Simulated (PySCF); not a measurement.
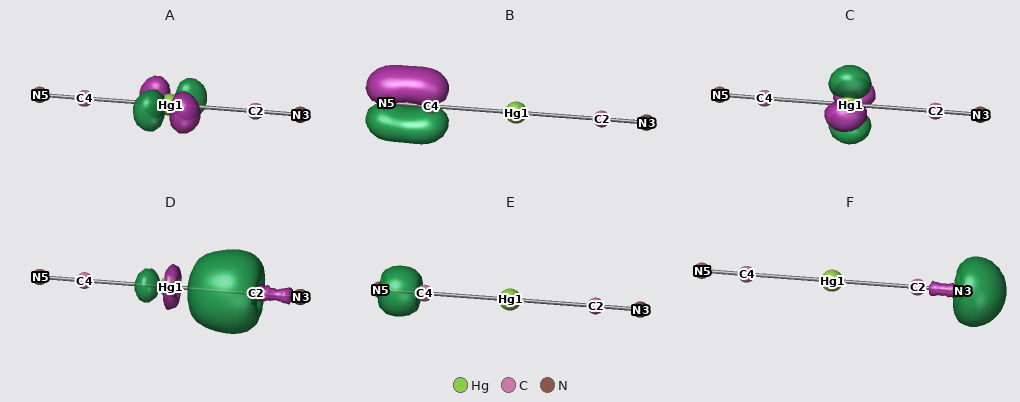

Hg(CN)2 (C2HgN2). Pipek–Mezey orbitals, occupied; each surface holds about 70 % of the orbital's density. Energies are diagonal elements of the Fock matrix.

Computed with PySCF, ωB97X/def2-SVP, geometry: GFN2-xTB. Core potentials replace the inner electrons of Hg; spin–orbit coupling isn't included. No frequency check shows the geometry to be a minimum. GFN2-xTB bond lengths at metals and heavier atoms can be off by up to 0.1 Å and shapes distorted, which carries into these values.

Input script:

```python
import numpy as np
from pyscf import gto, scf, dft, lo
from pyscf.data.elements import chemcore

def solve(mol, dm0=None, hcore=None):
    mf = (dft.UKS if mol.spin else dft.RKS)(mol, xc='wb97x')
    mf.grids.level = 3
    mf = mf.density_fit(auxbasis='def2-universal-jkfit')
    mf.conv_tol, mf.max_cycle = 1e-8, 80
    if hcore is not None:
        mf.get_hcore = lambda *args: hcore
    mf.kernel(dm0)
    if not mf.converged:
        mf = mf.newton().run(mf.mo_coeff, mf.mo_occ, max_cycle=30)
    assert mf.converged, 'SCF not converged'
    return mf

mol = gto.M(atom='''
Hg    -0.00001    -0.00041     0.00000
C     -2.18690    -0.00169     0.00000
N     -3.33093     0.00295     0.00000
C      2.18698     0.00424     0.00000
N      3.33101    -0.00039     0.00000
''', basis='def2-svp', ecp={'Hg': 'def2-svp'}, charge=0, spin=0, verbose=4)
mf = solve(mol)
occ_all = mf.mo_coeff[:, mf.mo_occ > 0]
occ = occ_all[:, chemcore(mol):]
pm = lo.PM(mol, occ, pop_method='meta_lowdin')
loc = pm.kernel()
for _ in range(5):
    new, stable = pm.stability_jacobi(return_status=True)
    if stable:
        break
    loc = pm.kernel(new)
fock, s = mf.get_fock(), mf.get_ovlp()
ortho = lo.orth_ao(mol, 'meta_lowdin')
labels = mol.ao_labels(fmt=None)
vir = loc[:, :0]
both = np.hstack([loc, vir])
p = (ortho.T @ s @ both) ** 2
pop = np.array([p[[l[0] == a for l in labels]].sum(0) for a in range(mol.natm)])
spd = np.array([[p[[l[0] == a and l[2][-1] == k for l in labels]].sum(0) for k in 'spd'] for a in range(mol.natm)])
eps = np.einsum('pi,pq,qi->i', both, fock, both)
for i in np.argsort(eps):
    top = np.argsort(-pop[:, i])[:3]
    print('%3d %s %9.4f Eh ' % (i + 1, 'occ' if i < loc.shape[1] else 'vir', eps[i]), '  '.join('%s%d %.3f' % (mol.atom_symbol(a), a + 1, pop[a, i]) for a in top))
np.savez('result.npz', c=both, nocc=loc.shape[1], pop=pop, spd=spd, eps=eps, e=mf.e_tot)
```

Launched as:

```sh
OMP_NUM_THREADS=1 python input.py
```

The run took 15 s on 1 thread of AMD EPYC (Zen 3), on a shared host, peak memory 0.4 GiB.

What does each orbital represent in a Lewis picture?

By panel:
- A: d orbital on Hg1 (Hg1 89 %, C2 4 %, C4 4 %; −17.8 eV)
- B: π bond N5–C4 (N5 52 %, C4 48 %; −12.8 eV)
- C: d orbital on Hg1 (Hg1 100 %; −17.8 eV)
- D: σ bond C2–Hg1 (C2 80 %, Hg1 19 %; −17.0 eV)
- E: σ bond N5–C4 (N5 55 %, C4 45 %; −27.1 eV)
- F: lone pair on N3 (sp0.9-type) (N3 99 %; −14.3 eV)
